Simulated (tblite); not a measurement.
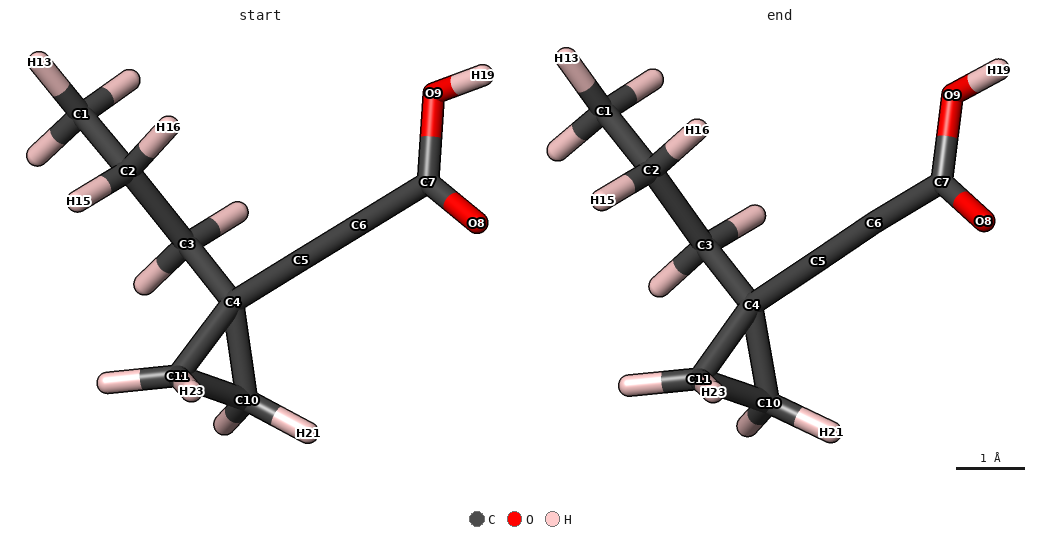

The structure of C$_{9}$H$_{12}$O$_{2}$ before (left) and after (right) a relaxation, at one scale.

The picture is a stick view, seen at a tilt.

Method: GFN2-xTB geometry optimisation, gas phase in tblite 0.8.0. 

Q: What changed between the two?

A: The atom that moves furthest after the best rigid fit is an O atom (0.21 Å). Largest moves by element: O 0.21 Å, H 0.15 Å, C 0.10 Å. Near-neighbour distances that change, for instance: C–H 1.110 → 1.087 Å, C–O 1.224 → 1.205 Å, C–C 1.502 → 1.518 Å, C–C 1.438 → 1.423 Å. Bond angles that change, for instance: C–O–H 104.0° → 109.6°, C–C–C 179.5° → 176.6°, H–C–H 105.5° → 108.0°. After 76 geometry steps the energy has fallen by 2.38 kcal/mol. The run took 0.57 s on 2 threads of Intel(R) Xeon(R) Platinum 8488C, with other jobs on the host.
